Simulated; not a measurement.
# ZrN/WSe2/Mg: predicting the current at a higher bias

How it was computed: unnamed code, plane waves with PAW datasets, PBE. The lower electrode is ZrN (rock salt 111), the upper Mg (hcp 0001) and the barrier 6 atomic planes of WSe2 (2H layers), 15.2 Å between the electrodes' last planes; the interfaces come from a short slab relaxed first (with D3(BJ) where the barrier is layered). Density and potential are solved under bias with the ions held; a positive bias raises the lower lead's Fermi level. The zero-bias conductance is G₀ = 4.06e13 S/m². The mesh check is the change of the current on every other mesh point.

Runs in hand:

```
V (V)  J (ampere/m²)  J / G₀V  mesh check (%)  lead misfit (meV)
−0.50       −1.25e13   0.6173               9                 98
+0.50        1.76e13   0.8659              15                 93
```

**Question.** Write J = G₀V (1 + aV + bV²), the first terms of a series in the bias, fix a and b from the two rows, and predict J at +1.5 V.

Working: The odd part gives a = (0.8659 − 0.6173) / (2 × 0.5) = 0.249 V⁻¹, and the even part b = ((0.8659 + 0.6173) / 2 − 1) / 0.5² = −1.034 V⁻². At 1.5 V the bracket is 1 + (0.373) + (−2.326) = −0.953, so J = −5.80e13 ampere/m².

**The withheld run.** The run gave 7.09e13 ampere/m² (J / G₀V = 1.164), with a mesh check of 5 %. The series gives a current of the wrong sign, so it fails outright. A simple tunnel barrier gives b > 0; here it is negative. Whether higher terms of the series or mesh errors of the fitted rows make the miss wasn't traced.

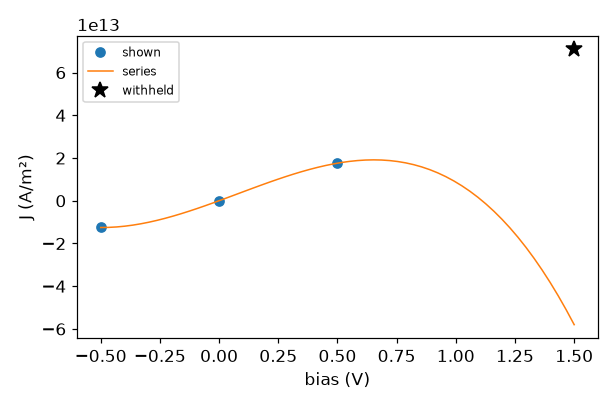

Series and withheld point.

Caveats: The interfaces are ideal, one cell wide, strained to a common net and relaxed from one registry with their symmetry kept. No spin-orbit coupling, phonons, disorder or image charges enter. The rows shown are chosen by tests on error estimates (under 100 to 120 %), lead steps (under 150 meV, though the program warns over 25), intact interfaces and, for fits, a steady trend in the rows shown; the data set holds 87 series of this kind, and not all pass.

Measured cost of this study's runs, whether or not they are used above (cutoff 420 eV), all on 4 threads of Arm Neoverse V1, shared host:

| run | level | formula | atoms | k-mesh | wall time |
| --- | --- | --- | --- | --- | --- |
| cell relaxation | PBE+D3(BJ) | ZrN | 6 | 12×12×4 | 14 s |
| cell relaxation | PBE+D3(BJ) | Mg | 2 | 12×12×6 | 2.2 s |
| relaxation of atoms | PBE+D3(BJ) | Mg2ZrWSe2N | 14 | 8×8×1 | 94 s |
| SCF and current under bias | PBE | Mg11Zr8W2Se4N8 | 33 | 12×12×1 | 41 min |

[Logs are printed without paths, hosts, clocks, repeated set-up lines and the standing remarks that a program may print on its own settings, such as how far it seeks lower states.]
